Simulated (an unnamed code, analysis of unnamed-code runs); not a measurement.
# AlAs (F-43m):V_Al (0), patterns of moments

Aim: which arrangement of moments on the neighbours of V_Al in AlAs (F-43m) lies lowest at charge 0? Model: a cell of 64 host atoms with 1 Al taken out, one relaxed structure.

Main program and level: unnamed code; plane-wave PAW DFT, PBE; single point of a defect supercell from a chosen pattern of moments, total moment held.

## 1. Set-up

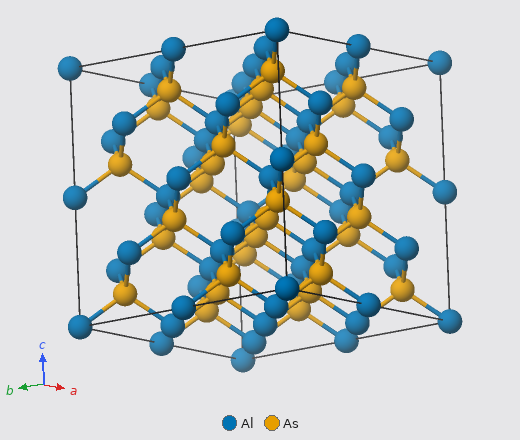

The cell as given, from a free direction (aluminium blue, arsenic orange). Bonds to atoms that aren't drawn are left out. Some periodic images of atoms are drawn too.

The cell holds 63 atoms: 31 Al and 32 As. Cell: a = 11.456 Å, b = 11.456 Å, c = 11.456 Å, α = 90.0°, β = 90.0°, γ = 90.0°. It derives from AlAs (space group F-43m). Nearest the centre at fractional (0.500, 0.500, 0.500): As46 at 2.46 Å, As31 at 2.46 Å, As53 at 2.47 Å, As8 at 2.47 Å, Al58 at 4.02 Å, Al57 at 4.02 Å, Al59 at 4.02 Å, Al42 at 4.02 Å.

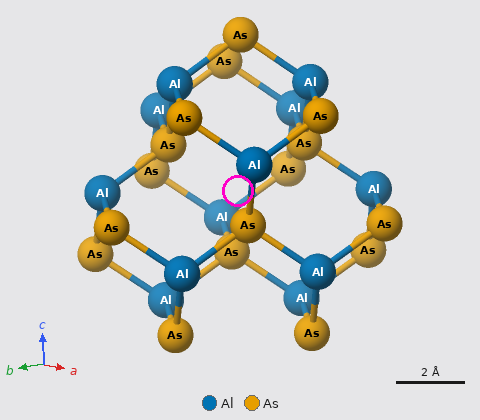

The atoms within 5 Å of the centre. A ring marks the centre wherever it is empty.

The cell's shortest repeat is 11.5 Å.

## 2. The first start

Dangling bonds can carry their moments parallel or opposed, and an SCF tends to stay where it starts, so several patterns are tried without symmetry.

Starting moments of +1, −1 or 0 μB sit on As46, As31, As53 and As8; their sum is held.

File signs.q0_M3.pbe.0/input.yaml:

```yaml
crystal:
  lattice:
    - [11.45576723, 0.0, 0.0]
    - [0.0, 0.0, -11.45576723]
    - [0.0, 11.45576723, 0.0]
  atoms:
    - { symbol: Al, position: [-0.00016050495, -0.00015137664, -0.00040340634] }
    - { symbol: Al, position: [-0.00032987596, 0.25005521524, 0.24978543608] }
    - { symbol: Al, position: [0.2500353083, -0.00031303105, 0.24978984783] }
    - { symbol: Al, position: [0.25001994589, 0.25003004609, -0.00057025821] }
    - { symbol: As, position: [0.12499961882, 0.12502357401, 0.37412302654] }
    - { symbol: As, position: [0.12497425134, 0.37438577843, 0.12472542765] }
    - { symbol: As, position: [0.37437167746, 0.12500466109, 0.12475437841] }
    - { symbol: As, position: [0.37549096391, 0.37551680535, 0.37527676368], spin: 0.0 }
    - { symbol: Al, position: [-0.00017823859, -0.00014888777, 0.49956611863] }
    - { symbol: Al, position: [-3.474233e-05, 0.250037818, 0.74938925941] }
    - { symbol: Al, position: [0.25001336398, -2.09068e-06, 0.74938334976] }
    - { symbol: Al, position: [0.25127419521, 0.25129883683, 0.49955054187] }
    - { symbol: As, position: [0.12477020007, 0.12479285666, 0.8746279044] }
    - { symbol: As, position: [0.12484557117, 0.37478849644, 0.62465093486] }
    - { symbol: As, position: [0.37477718594, 0.12488104458, 0.62464941447] }
    - { symbol: As, position: [0.37478064547, 0.37478386224, 0.87455703747] }
    - { symbol: Al, position: [-0.00019134428, 0.49984166874, -0.00043405112] }
    - { symbol: Al, position: [-5.35877e-06, 0.74963577413, 0.24977420979] }
    - { symbol: Al, position: [0.2512657389, 0.49973973615, 0.25102492001] }
    - { symbol: Al, position: [0.25003006203, 0.74963217709, -0.00024855734] }
    - { symbol: As, position: [0.12487883442, 0.6248900802, 0.37452228102] }
    - { symbol: As, position: [0.12478496796, 0.87488964747, 0.12453523412] }
    - { symbol: As, position: [0.37477140008, 0.62488700658, 0.12463438276] }
    - { symbol: As, position: [0.37478205614, 0.87480485349, 0.37453677478] }
    - { symbol: Al, position: [-0.0001643935, 0.49985306251, 0.49958462901] }
    - { symbol: Al, position: [-0.00032708983, 0.74966531818, 0.74939822132] }
    - { symbol: Al, position: [0.25127403464, 0.4998861793, 0.74814519031] }
    - { symbol: Al, position: [0.25127736076, 0.74838772262, 0.49965036199] }
    - { symbol: As, position: [0.12499612041, 0.62530254912, 0.87441116127] }
    - { symbol: As, position: [0.12498612497, 0.87468278519, 0.62502959126] }
    - { symbol: As, position: [0.37550467732, 0.62416162269, 0.62392226302], spin: 0.0 }
    - { symbol: As, position: [0.3743551009, 0.87464333708, 0.87439201279] }
    - { symbol: Al, position: [0.49980530104, -0.00017370214, -0.00042127718] }
    - { symbol: Al, position: [0.49974701659, 0.25129365518, 0.25105005885] }
    - { symbol: Al, position: [0.74962280174, 7.15415e-06, 0.24978119805] }
    - { symbol: Al, position: [0.74961537129, 0.25003423726, -0.00024491879] }
    - { symbol: As, position: [0.62488547741, 0.12489514092, 0.37453618075] }
    - { symbol: As, position: [0.62487156368, 0.37478684429, 0.12463491727] }
    - { symbol: As, position: [0.87487904051, 0.12479552828, 0.12453787672] }
    - { symbol: As, position: [0.874789044, 0.37480459955, 0.37453719958] }
    - { symbol: Al, position: [0.49983058024, -0.00014486155, 0.49958548717] }
    - { symbol: Al, position: [0.49989844378, 0.25129919327, 0.74813650457] }
    - { symbol: Al, position: [0.74964101803, -0.00031046298, 0.74939556551] }
    - { symbol: Al, position: [0.74836672668, 0.25131580688, 0.49966231324] }
    - { symbol: As, position: [0.62528277763, 0.12500081006, 0.87442075557] }
    - { symbol: As, position: [0.62413908781, 0.37554475962, 0.62391526019], spin: 1.0 }
    - { symbol: As, position: [0.8746547843, 0.12500998757, 0.62503634676] }
    - { symbol: As, position: [0.87461939711, 0.37437573321, 0.87440091188] }
    - { symbol: Al, position: [0.4998253235, 0.49984047136, -0.00039506345] }
    - { symbol: Al, position: [0.4999061745, 0.74837570752, 0.25105497888] }
    - { symbol: Al, position: [0.74836121391, 0.49992438842, 0.25105156604] }
    - { symbol: Al, position: [0.74963537609, 0.74966319306, -0.00055468383] }
    - { symbol: As, position: [0.62413875599, 0.62414974372, 0.37531077234], spin: 0.0 }
    - { symbol: As, position: [0.62527284378, 0.87468051845, 0.12475566914] }
    - { symbol: As, position: [0.87465675525, 0.62529601632, 0.12475197632] }
    - { symbol: As, position: [0.87465187159, 0.87466475281, 0.37410607754] }
    - { symbol: Al, position: [0.49980485454, 0.74839299472, 0.74813279263] }
    - { symbol: Al, position: [0.74836322339, 0.49982393526, 0.74812726947] }
    - { symbol: Al, position: [0.74838381951, 0.74839786579, 0.49952857917] }
    - { symbol: As, position: [0.62488569709, 0.6249080477, 0.87456742714] }
    - { symbol: As, position: [0.62488992125, 0.87481983843, 0.6246343141] }
    - { symbol: As, position: [0.87480272029, 0.62491414793, 0.62463796327] }
    - { symbol: As, position: [0.87488504559, 0.87490537269, 0.87465030076] }
  host:
    repeats: [2, 2, 2]
    atoms:
      - { symbol: Al, position: [0.0, 0.0, 0.0] }
      - { symbol: Al, position: [0.0, 0.5, 0.5] }
      # ... 6 more atoms of the perfect host
  symmetry: { detect: false }
basis:
  ecutwfc: 420
  xc_grid: 2
hamiltonian:
  xc: pbe
kpoints:
  mp_grid: { grid: [1, 1, 1] }
magnetization:
  spin_polarized: true
  initial_magnetization: 1
  spin_locking: { lock_magnetization: hard }
scf:
  occupations: { method: fermi_dirac, width: 0.01 }
  max_iter: 60
  lower_state_search: "off"
output:
  forces: true
```

Run with:

```console
$ dft run input.yaml --threads 4 --pin off --max-ram 14131MiB --backend cpu --events-out ev --progress --plain --runs-dir out
```

Numbers of over 12 decimals in the logs are rounded to 6 here.

The log of the run:

```text
[... repeated set-up lines and file paths are left out, and long positions are rounded to six places ...]
Engine: dft, aarch64-unknown-linux-gnu
Pseudopotentials: kind: paw
Pseudopotential: Al, paw, valence charge 3, recommended cutoff 420 eV (normal), Al.paw
Pseudopotential: As, paw, valence charge 15, recommended cutoff 420 eV (normal), As.paw
Functional definition: PBE
  parameter kappa = 0.804
  parameter beta = 0.066725
  exchange = pbe_x(kappa = kappa, mu = beta*pi^2/3)
  correlation = pbe_c(beta = beta)
Crystal: 63 atoms, lattice volume = 1503.393 Å³
Basis set: ecut = 420 eV, 29423 PW (Γ), exchange–correlation on 160×160×160 points (8 copies of the dense FFT grid, shifted against one another)
Bands: 350, of which v1, the nominal top of the filled ones, is band 287 counted from 1 (286 counted from 0)
Symmetry: 1 space group operations
k-points: 1
Non-local potential: Al, projectors of the file, l = 0: 2, l = 1: 2, l = 2: 1
Non-local potential: As, projectors of the file, l = 0: 2, l = 1: 2, l = 2: 3, l = 3: 1
PAW form: soft (Blöchl's): semilocal exchange-correlation on the pseudo side does not see the compensation charge
PAW one-centre angular grid: Al, 110 points (default); XC on 64 Gauss nodes
PAW one-centre angular grid: As, 590 points (default); XC on 64 Gauss nodes
Initial density: superposition of atomic densities (chi_scale 0.1, normalization cell)
Starting moments: Σ|m| = 1 μB on 1 of 63 sites
Initial wavefunctions: pseudopotential atomic-orbital guess
Functional: x = pbe(κ = 0.804, μ = 0.219515), c = pbe(β = 0.066725)
SCF iter   1: F=—  HF=-172088.803439 eV  |F-HF|=—  |Δ(HF+E_count)|=         —  Δρ=2.10e-2 (↑2.10e-2 ↓2.08e-2)  dr2=2.85e1  dr2_m=1.22e0  M=1.000 μB ∫|m|=1.029 μB  β_m=0.30  ethr=3.10e-3  ⟨swp⟩=5.0  Hψ=2450  notcnv=0  defer=69
preconditioner: auto → Kerker (q_TF=auto, 2.323 Å⁻¹)  [metal: Δε(μ)=0.000 eV  Ē_g=8.493 eV  σ=0.010 eV  W_gap=0.01  n_scr=304 (ndim 8)  ℏωp=15.2 eV  f_vac=0.000  D(μ)=100.28/eV (n_scr^D=1044)]
spin=Collinear: Kerker preconditioning applied to the charge; magnetization (m = ρ↑ − ρ↓) channel mixes plain (no charge-response kernel on spin).
SCF iter   2: F=—  HF=-172086.331712 eV  |F-HF|=—  |Δ(HF+E_count)|=    2.47e0  Δρ=1.61e-2 (↑1.61e-2 ↓1.60e-2)  dr2=1.74e1  dr2_m=6.06e-1  M=1.000 μB ∫|m|=1.046 μB  β_m=0.65  ethr=3.10e-3  ⟨swp⟩=1.0  Hψ=806  notcnv=0  defer=99
SCF iter   3: F=—  HF=-172082.427154 eV  |F-HF|=—  |Δ(HF+E_count)|=    3.90e0  Δρ=2.83e-3 (↑2.83e-3 ↓2.75e-3)  dr2=6.88e-1  dr2_m=6.29e-3  M=1.000 μB ∫|m|=1.159 μB  β_m=0.62  ethr=3.04e-3  ⟨swp⟩=2.0  Hψ=846  notcnv=0  defer=101
SCF iter   4: F=—  HF=-172082.374407 eV  |F-HF|=—  |Δ(HF+E_count)|=   5.27e-2  Δρ=2.14e-3 (↑2.12e-3 ↓2.14e-3)  dr2=6.00e-1  dr2_m=5.99e-3  M=1.000 μB ∫|m|=1.206 μB  β_m=0.81  ethr=1.20e-4  ⟨swp⟩=2.0  Hψ=1164  notcnv=0  defer=116
SCF iter   5: F=—  HF=-172082.543048 eV  |F-HF|=—  |Δ(HF+E_count)|=   1.69e-1  Δρ=2.69e-3 (↑2.39e-3 ↓2.69e-3)  dr2=1.31e0  dr2_m=3.04e-3  M=1.000 μB ∫|m|=1.276 μB  β_m=0.68  ethr=1.05e-4  ⟨swp⟩=2.0  Hψ=804  notcnv=0  defer=116
SCF iter   6: F=—  HF=-172082.522023 eV  |F-HF|=—  |Δ(HF+E_count)|=   2.10e-2  Δρ=1.44e-3 (↑1.24e-3 ↓1.44e-3)  dr2=2.03e-1  dr2_m=1.18e-2  M=1.000 μB ∫|m|=1.780 μB  β_m=0.84  ethr=1.05e-4  ⟨swp⟩=2.0  Hψ=738  notcnv=0  defer=116
SCF iter   7: F=—  HF=-172082.583097 eV  |F-HF|=—  |Δ(HF+E_count)|=   6.11e-2  Δρ=1.19e-3 (↑1.19e-3 ↓7.50e-4)  dr2=5.16e-2  dr2_m=1.09e-2  M=1.000 μB ∫|m|=2.245 μB  β_m=0.89  ethr=3.54e-5  ⟨swp⟩=2.0  Hψ=944  notcnv=0  defer=116
SCF iter   8: F=—  HF=-172082.614594 eV  |F-HF|=—  |Δ(HF+E_count)|=   3.15e-2  Δρ=5.53e-4 (↑5.30e-4 ↓5.53e-4)  dr2=7.39e-3  dr2_m=3.56e-3  M=1.000 μB ∫|m|=2.491 μB  β_m=0.94  ethr=9.00e-6  ⟨swp⟩=3.0  Hψ=1011  notcnv=0  defer=116
[...]
SCF iter  15: F=—  HF=-172082.638110 eV  |F-HF|=—  |Δ(HF+E_count)|=   1.11e-5  Δρ=1.53e-5 (↑1.53e-5 ↓1.04e-5)  dr2=7.87e-6  dr2_m=1.77e-6  M=1.000 μB ∫|m|=2.657 μB  β_m=0.87  ethr=2.67e-8  ⟨swp⟩=3.0  Hψ=1078  notcnv=0  defer=116
SCF iter  16: F=—  HF=-172082.638116 eV  |F-HF|=—  |Δ(HF+E_count)|=   5.92e-6  Δρ=6.04e-6 (↑5.32e-6 ↓6.04e-6)  dr2=3.31e-6  dr2_m=2.22e-7  M=1.000 μB ∫|m|=2.654 μB  β_m=0.83  ethr=1.37e-9  ⟨swp⟩=3.0  Hψ=1312  notcnv=0  defer=116
SCF iter  17: F=—  HF=-172082.638116 eV  |F-HF|=—  |Δ(HF+E_count)|=   4.85e-7  Δρ=2.37e-6 (↑1.84e-6 ↓2.37e-6)  dr2=3.64e-7  dr2_m=3.80e-8  M=1.000 μB ∫|m|=2.655 μB  β_m=0.87  ethr=5.77e-10  ⟨swp⟩=2.0  Hψ=1073  notcnv=0  defer=116
SCF iter  18: F=—  HF=-172082.638117 eV  |F-HF|=—  |Δ(HF+E_count)|=   2.02e-7  Δρ=1.29e-6 (↑8.09e-7 ↓1.29e-6)  dr2=1.28e-7  dr2_m=1.03e-8  M=1.000 μB ∫|m|=2.655 μB  β_m=0.79  ethr=6.35e-11  ⟨swp⟩=2.0  Hψ=1076  notcnv=0  defer=116
iter 19 did not close the SCF: its close was put off for a magnetic moment that had not settled (scf_convergence_deferred on its scf_iter line)
SCF iter  19: F=-172082.638117 eV  HF=-172082.638117 eV  |F-HF|=1.22e-8  |Δ(HF+E_count)|=   2.98e-8  Δρ=5.90e-7 (↑5.90e-7 ↓2.91e-7)  dr2=1.63e-8  dr2_m=1.82e-9  M=1.000 μB ∫|m|=2.655 μB  β_m=0.71  ethr=1.75e-11  ⟨swp⟩=3.5  Hψ=1850  notcnv=0
iter 20 did not close the SCF: its close was put off for a magnetic moment that had not settled (scf_convergence_deferred on its scf_iter line)
SCF iter  20: F=-172082.638117 eV  HF=-172082.638117 eV  |F-HF|=1.05e-9  |Δ(HF+E_count)|=   1.22e-9  Δρ=3.74e-7 (↑2.44e-7 ↓3.74e-7)  dr2=4.93e-9  dr2_m=1.09e-9  M=1.000 μB ∫|m|=2.655 μB  β_m=0.84  ethr=2.84e-12  ⟨swp⟩=1.0  Hψ=1785  notcnv=0
SCF iter  21: F=-172082.638117 eV  HF=-172082.638117 eV  |F-HF|=8.15e-10  |Δ(HF+E_count)|=   3.84e-9  Δρ=1.43e-7 (↑1.43e-7 ↓8.37e-8)  dr2=8.17e-10  dr2_m=1.18e-10  M=1.000 μB ∫|m|=2.655 μB  ethr=1.00e-12  ⟨swp⟩=1.0  Hψ=1790  notcnv=0
SCF 1 converged in 21 iterations: F = -172082.638117 eV  dr2 = 8.17e-10
[...]
SCF converged after 21 iterations
Stability checked in part: among states of this total moment the steps that led to this state did not find it unstable. No probe was made; neither looks for a lower state of another moment (fixed_total_moment; see scf.lower_state_search)
Magnetization: 1.0000 μB (287.0000 up, 286.0000 down)
Absolute magnetization: 2.6572 μB (∫|ρ↑−ρ↓|, with the PAW one-centre terms)
Spin contamination: 1.0065 ħ² per cell (⟨S²⟩ above its minimum at these occupations)
Per-site moments (μB) at R_I (Å): [(0.000181888, 1.022674), (-0.00106573, 1.021416), (6.1008044268109777e-5, 1.021399), [... 60 left out ...]
Free energy (F): -172082.638117 eV
Harris-Foulkes:  -172082.638117 eV  (|F-HF|=8.15e-10)
Internal energy: -172082.638115 eV  (E = F + TS)
E sigma→0 (E₀):  -172082.638116 eV
Entropy (-TS):   -0.000002 eV (-0.000 meV/atom)
Fermi energy:    6.174683 (↑ 6.162059, ↓ 6.201676) eV
--- Per-component energies (eV) ---
  E_band       = -8780.504573
  E_kinetic    = 4008.240031
  E_local      = -68652.928632  (includes V_loc(G=0)·N_el)
  E_nonlocal   = -21133.788674
  E_hartree    = 36566.865422
  E_xc         = -3754.396249
  E_vxc        = -3418.700312  (∫ρ·V_xc dr)
  E_paw        = -73231.352617  (= ΣΔE_a)
  E_vpaw       = 7282.942086  (= ΣTr[D̂ρ^β])
  E_aug_tail   = 0.000216  (compensation charges beyond the density's cutoff)
  E_ewald      = -45885.277612
  E_smearing   = -0.000002  (= −TS)
  E_closure    = 0.000000  (closes the sum)
  Σ components = -172082.638117   (vs F -172082.638117, Δ=0.00e0)
--- Forces (eV/Å), atoms counted from 1 ---
  atom   1  Al     0.00133598    -0.00186713     0.00166825
  atom   2  Al     0.00055755     0.00102994    -0.00076896
  [... 5 atoms left out ...]
  atom   8  As     0.02775094     0.01252411    -0.01243327
  [... 18 atoms left out ...]
  atom  27  Al    -0.00064750     0.00079706     0.02820283
  [... 3 atoms left out ...]
  atom  31  As    -0.04761576     0.04791364    -0.04801720
  [... 10 atoms left out ...]
  atom  42  Al     0.01531777    -0.01905484    -0.00792338
  [... 1 atom left out ...]
  atom  44  Al    -0.00598266     0.03191117    -0.00647441
  [... 1 atom left out ...]
  atom  46  As    -0.01236958    -0.02790106    -0.01254390
  [... 6 atoms left out ...]
  atom  53  As    -0.01288068     0.01180561     0.02753384
  [... 3 atoms left out ...]
  atom  57  Al     0.02701890     0.00043678    -0.00060676
  atom  58  Al    -0.00747562    -0.01927839     0.01712602
  atom  59  Al    -0.00844926    -0.01606498     0.01940707
  [... 4 atoms left out ...]
  max |Σ_I F_I| component: 2.01e-6 eV/Å
```

It took 53 s on 4 threads of Arm Neoverse V1, shared host; peak memory 2.8 GiB.

## 3. All starts

The runs differ in the starting moments and the total held.

```csv
functional,start,total (μB),E = F + TS over the lowest (eV),As46,As31,As53,As8,∫|m| (μB)
PBE,1 0 0 0,1,0.083,0.17,-0.21,0.17,0.17,2.66
PBE,0 1 0 0,1,0.083,0.17,0.17,-0.21,0.17,2.66
PBE,1 0 -1 1,1,0.083,0.17,0.17,-0.21,0.17,2.66
PBE,1 1 1 0,3,0.000,0.23,0.23,0.23,0.23,3.18
PBE,1 1 0 -1,1,0.083,0.17,0.17,0.17,-0.21,2.66
PBE,1 0 1 1,3,0.000,0.23,0.23,0.23,0.23,3.18
```

## 4. What came out

```json
{
  "lowest total moment (PBE)": "3 μB",
  "next total moment (PBE)": "1 μB, 0.083 eV higher"
}
```

What this shows: Under PBE the 6 starts end in 2 distinct energies; a total of 3 μB lies lowest, 0.083 eV under 1 μB. In the lowest state the spheres of these neighbours hold 0.92 of the 3 μB, so most of the spin lies outside them or farther off. All runs stand on the structure relaxed at a total moment of 3 μB, which favours that state; relaxing each could change the order of states within some tenths of an eV. Keep in mind: sampling at the zone centre alone can move energies of charged and open-shell states by tenths of an eV or more in cells of this size; PBE makes the gap too small and tends to spread out bound carriers.

[Logs are printed without paths, hosts, clocks, repeated set-up lines and the standing remarks that a program may print on its own settings, such as how far it seeks lower states.]

[Hosts, paths, dates, database ids (printed as entryN), source tags and the programs' standing remarks are cut or masked in the printed files.]

[For some hosts the program warned that the k-mesh of the response run may be too coarse for force constants and the static dielectric constant; such warnings are not shown here.]
